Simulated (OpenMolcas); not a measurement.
# [NH3]+ (SMILES [NH3+]), step by step

Wanted: a series of 9 runs (ROHF/3-21G, CASSCF(7,7)/3-21G, CASPT2(7,7)/3-21G, CASPT2[IPEA 0](7,7)/3-21G, SC-NEVPT2(7,7)/3-21G, PC-NEVPT2(7,7)/3-21G, MC-PDFT[tPBE](7,7)/3-21G, MRCI(7,7)/3-21G, and more) of [NH3]+. 

The calculation is run with OpenMolcas 26.06.

## (1) The structure to begin with

[NH3]+: 4 atoms, total charge +1, spin state doublet. SMILES: `[NH3+]`. The N1–H4 distance was set to 2.569 Å, away from the relaxed value. At this shape a bond of the SMILES string is far longer than usual.

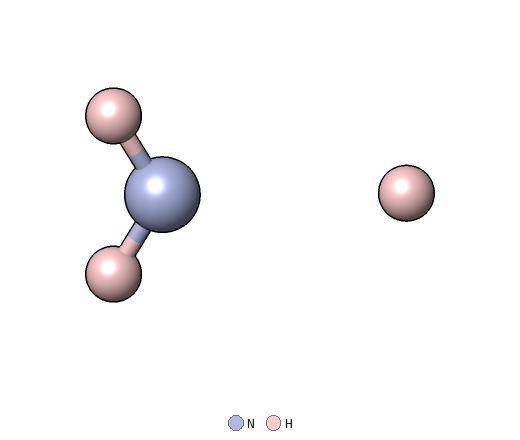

The structure, seen from a chosen angle (nitrogen light blue, hydrogen pink).

## (2) The energy at ROHF/3-21G (run 1)

Contents of struct.xyz:

```xyz
4

N     -0.726581    -0.720671     1.152917
H     -0.216021    -0.958601     2.012547
H     -1.722181    -0.959371     1.063437
H      0.484620     0.479080    -0.769160
```

Contents of step1.input:

```
* H3N Hartree-Fock
&GATEWAY
BasLib=$CurrDir
Coord=struct.xyz
Basis=3-21G
Group=NoSym
&SEWARD
&SCF
UHF
Charge=1
Spin=2
PrOrbitals=1 1
&RASSCF
FileOrb=$Project.UnaOrb
Spin=2
Nactel=1 0 0
Inactive=4
Ras2=1
OutOrbitals=Canonical
OrbListing=Nothing
```

The basis set 3-21G is read from a file made from the Basis Set Exchange's data (not shown).

On the command line:

```console
$ export MOLCAS_MEM=1860
$ pymolcas step1.input > step1.log
```

What it wrote (excerpt; [...] marks lines left out):

```text
--- Start Module: gateway ---
[...]
--- Stop Module: gateway /rc=_RC_ALL_IS_WELL_ ---
[...]
      Basis functions           15
[...]
--- Start Module: scf ---
[...]
       Convergence after  18 Iterations
[...]
::    Total SCF energy                                -55.4044784570
[...]
      Total spin, S                                     0.8952076427
[...]
--- Stop Module: scf /rc=_RC_ALL_IS_WELL_ ---
--- Start Module: rasscf ---
[...]
      Number of active orbitals                  1
[...]
      Spin quantum number                      0.5
[...]
      Active orbitals                            1
[...]
      Number of CSFs                             1
[...]
      Number of root(s) required                 1
[...]
      Convergence after 11 iterations
[...]
      printout of CI-coefficients larger than  0.05 for root  1
      energy=     -55.322069
      conf/sym  1     Coeff  Weight
             1  u   1.00000 1.00000
      Natural orbitals and occupation numbers for root  1
      sym 1:   1.000000
      ************************************************************************************************************************
      *                                                    Final results                                                     *
[...]
::    RASSCF root number  1 Total energy:    -55.32206922
[...]
      Total electronic charge=    9.000000
      Total            charge=    1.000000
[...]
      Dipole Moment (debye):
      Origin of the operator (angstrom)=   -0.6836   -0.6779    1.0847
                   X=  2.7409E+00               Y=  2.7208E+00               Z= -4.3489E+00           Total=  5.8162E+00
      Center of Charge (angstrom)
[...]
--- Stop Module: rasscf /rc=_RC_ALL_IS_WELL_ ---
[...]
```

It took 3.6 s on 1 thread of Intel Xeon Platinum 8259CL at 2.50GHz (Skylake/Cascade Lake), shared host; peak memory 0.37 GiB.

## (3) A single-point energy at CASSCF(7,7)/3-21G (run 2)

struct.xyz is that of step 2.

Contents of step2.input:

```
* H3N CASSCF

&GATEWAY
  BASLIB = $CurrDir
  COORD = struct.xyz
  BASIS = 3-21G
  GROUP = NoSym

&SEWARD

&RASSCF
  FILEORB = $CurrDir/step1.RasOrb
  SPIN = 2
  NACTEL = 7 0 0
  INACTIVE = 1
  RAS2 = 7
  ORBLISTING = Nothing
```

The basis set 3-21G is read from a file made from the Basis Set Exchange's data (not shown).

On the command line:

```console
$ export MOLCAS_MEM=1860
$ pymolcas step2.input > step2.log
```

What it wrote (excerpt; [...] marks lines left out):

```text
--- Start Module: gateway ---
[...]
--- Stop Module: gateway /rc=_RC_ALL_IS_WELL_ ---
--- Start Module: seward ---
[...]
      Basis functions           15
--- Stop Module: seward /rc=_RC_ALL_IS_WELL_ ---
--- Start Module: rasscf ---
[...]
      Number of active orbitals                  7
[...]
      Spin quantum number                      0.5
[...]
      Active orbitals                            7
[...]
      Number of CSFs                           784
[...]
      Number of root(s) required                 1
[...]
      Convergence after 10 iterations
[...]
      printout of CI-coefficients larger than  0.05 for root  1
      energy=     -55.453752
      conf/sym  1111111     Coeff  Weight
             1  222u000   0.79621 0.63394
             8  22udu00  -0.34157 0.11667
            35  22uud00  -0.19919 0.03968
            80  220u200   0.42903 0.18407
           115  202u002   0.05579 0.00311
      Natural orbitals and occupation numbers for root  1
      sym 1:   1.983505   1.974276   1.458892   1.000000   0.540725   0.020029   0.022573
      ************************************************************************************************************************
      *                                                    Final results                                                     *
[...]
::    RASSCF root number  1 Total energy:    -55.45375213
[...]
      Total electronic charge=    9.000000
      Total            charge=    1.000000
[...]
      Dipole Moment (debye):
      Origin of the operator (angstrom)=   -0.6836   -0.6779    1.0847
                   X= -4.1765E-01               Y= -4.0854E-01               Z=  6.6339E-01           Total=  8.8398E-01
      Center of Charge (angstrom)
[...]
--- Stop Module: rasscf /rc=_RC_ALL_IS_WELL_ ---
[...]
```

Run time: 2.8 s. Hardware: 1 thread of Intel Xeon Platinum 8259CL at 2.50GHz (Skylake/Cascade Lake), shared host; peak memory 0.37 GiB.

Runs 3 to 6 aren't shown in full; the table further down has their settings and results.

## (4) A single-point energy at MC-PDFT[tPBE](7,7)/3-21G (run 7)

struct.xyz is that of step 3.

Contents of step7.input:

```
&GATEWAY
  BASLIB=$CurrDir
  COORD=struct.xyz
  BASIS=3-21G
  GROUP=NoSym

&SEWARD

&RASSCF
  FILEORB=$CurrDir/step2.RasOrb
  SPIN=2
  NACTEL=7 0 0
  INACTIVE=1
  RAS2=7
  ORBLISTING=Nothing

&MCPDFT
  KSDFT=T:PBE
```

The basis set 3-21G is read from a file made from the Basis Set Exchange's data (not shown).

On the command line:

```console
$ export MOLCAS_MEM=1860
$ pymolcas step7.input > step7.log
```

What it wrote (excerpt; [...] marks lines left out):

```text
--- Start Module: gateway ---
[...]
--- Stop Module: gateway /rc=_RC_ALL_IS_WELL_ ---
[...]
      Basis functions           15
[...]
--- Start Module: rasscf ---
[...]
      Number of active orbitals                  7
[...]
      Spin quantum number                      0.5
[...]
      Active orbitals                            7
[...]
      Number of CSFs                           784
[...]
      Number of root(s) required                 1
[...]
      Convergence after  6 iterations
[...]
      printout of CI-coefficients larger than  0.05 for root  1
      energy=     -55.453752
      conf/sym  1111111     Coeff  Weight
             1  222u000  -0.79623 0.63399
             8  22udu00   0.34154 0.11665
            35  22uud00   0.19918 0.03967
            80  220u200  -0.42901 0.18405
           115  202u002  -0.05580 0.00311
      Natural orbitals and occupation numbers for root  1
      sym 1:   1.983503   1.974272   1.458957   1.000000   0.540660   0.020033   0.022575
      ************************************************************************************************************************
      *                                                    Final results                                                     *
[...]
::    RASSCF root number  1 Total energy:    -55.45375213
[...]
      Total electronic charge=    9.000000
      Total            charge=    1.000000
[...]
      Dipole Moment (debye):
      Origin of the operator (angstrom)=   -0.6836   -0.6779    1.0847
                   X= -4.1743E-01               Y= -4.0832E-01               Z=  6.6304E-01           Total=  8.8352E-01
      Center of Charge (angstrom)
[...]
--- Stop Module: rasscf /rc=_RC_ALL_IS_WELL_ ---
[...]
--- Start Module: mcpdft ---
[...]
 ###    WARNING: Deprecation warning: KSDF should be replaced                ###
 ###    with FUNC keyword                                                    ###
 ###############################################################################
[...]
::    MCPDFT root number  1 Total energy:    -55.59580605
--- Stop Module: mcpdft /rc=_RC_ALL_IS_WELL_ ---
[...]
```

It took 3.3 s on 1 thread of Intel Xeon Platinum 8259CL at 2.50GHz (Skylake/Cascade Lake), shared host; peak memory 0.37 GiB.

Run 8 isn't shown in full; the table further down has it.

## (5) A single-point energy at MRACPF(7,7)/3-21G (run 9)

struct.xyz is that of step 4.

Contents of step9.input:

```
>>> EXPORT MOLCAS_PRINT=2
&gateway
baslib=$CurrDir
coord=struct.xyz
basis=3-21G
group=NoSym
&seward
&rasscf
fileorb=$CurrDir/step2.RasOrb
spin=2
nactel=7 0 0
inactive=1
ras2=7
orblisting=Nothing
&motra
lumorb
frozen=1
&guga
electrons=7
spin=2
inactive=0
active=7
ciall=1
&mrci
acpf
```

The basis set 3-21G is read from a file made from the Basis Set Exchange's data (not shown).

On the command line:

```console
$ export MOLCAS_MEM=1860
$ pymolcas step9.input > step9.log
```

What it wrote (excerpt; [...] marks lines left out):

```text
--- Start Module: gateway ---
[...]
--- Stop Module: gateway /rc=_RC_ALL_IS_WELL_ ---
[...]
      Basis functions           15
[...]
      Number of active orbitals                  7
[...]
      Spin quantum number                      0.5
[...]
      Active orbitals                            7
[...]
      Number of CSFs                           784
[...]
      Number of root(s) required                 1
[...]
      Convergence after  6 iterations
[...]
      printout of CI-coefficients larger than  0.05 for root  1
      energy=     -55.453752
      conf/sym  1111111     Coeff  Weight
             1  222u000  -0.79623 0.63399
             8  22udu00   0.34154 0.11665
            35  22uud00   0.19918 0.03967
            80  220u200  -0.42901 0.18405
           115  202u002  -0.05580 0.00311
      Natural orbitals and occupation numbers for root  1
      sym 1:   1.983503   1.974272   1.458957   1.000000   0.540660   0.020033   0.022575
      ************************************************************************************************************************
      *                                                    Final results                                                     *
[...]
::    RASSCF root number  1 Total energy:    -55.45375213
[...]
      Dipole Moment (debye):
      Origin of the operator (angstrom)=   -0.6836   -0.6779    1.0847
                   X= -4.1743E-01               Y= -4.0832E-01               Z=  6.6304E-01           Total=  8.8352E-01
      Center of Charge (angstrom)
[...]
      *** WARNING: Default frozen orbitals is overwritten by user input.
      *** Default values:   1
[...]
--- Start Module: guga ---
[...]
--- Stop Module: guga /rc=_RC_ALL_IS_WELL_ ---
--- Start Module: mrci ---
[...]
       USE THE DEFAULT ACPF G-VALUE GFAC=  0.28571428571428570
[...]
      Total electronic charge=    9.000000
      Total            charge=    1.000000
[...]
  ACPF State   1     Total energy:    -55.48815117
[...]
--- Stop Module: mrci /rc=_RC_ALL_IS_WELL_ ---
[...]
```

It took 8.4 s on 1 thread of Intel Xeon Platinum 8259CL at 2.50GHz (Skylake/Cascade Lake), shared host; peak memory 0.37 GiB.

## (6) Overview of the runs

| run | level | active rule | inactive | energy (Eh) | wall time |
| --- | --- | --- | --- | --- | --- |
| 1 | ROHF/3-21G | – | – | -55.322069 | 3.6 s |
| 2 | CASSCF(7,7)/3-21G | full valence | 1 | -55.453752 | 2.8 s |
| 3 | CASPT2(7,7)/3-21G | full valence | 1 | -55.483698 | 2.8 s |
| 4 | CASPT2[IPEA 0](7,7)/3-21G | full valence | 1 | -55.484703 | 2.9 s |
| 5 | SC-NEVPT2(7,7)/3-21G | full valence | 1 | -55.481998 | 3.3 s |
| 6 | PC-NEVPT2(7,7)/3-21G | full valence | 1 | -55.482859 | 3.3 s |
| 7 | MC-PDFT[tPBE](7,7)/3-21G | full valence | 1 | -55.595806 | 3.3 s |
| 8 | MRCI(7,7)/3-21G | full valence | 1 | -55.487866 | 8.4 s |
| 9 | MRACPF(7,7)/3-21G | full valence | 1 | -55.488151 | 8.4 s |

## (7) Summary of results

| quantity | value |
| --- | --- |
| run 9, MRACPF(7,7)/3-21G: total energy | -55.48815 Eh |

In words: Below the ROHF energy at the same shape and in the same basis (3-21G): CASSCF(7,7) -131.7 mEh; CASPT2(7,7) -161.6 mEh; CASPT2[IPEA 0](7,7) -162.6 mEh; SC-NEVPT2(7,7) -159.9 mEh; PC-NEVPT2(7,7) -160.8 mEh; MRCI(7,7) -165.8 mEh. Active-space methods hold only the correlation inside their space unless a perturbation or CI step follows. All runs together took 39 s, the longest 8.4 s.
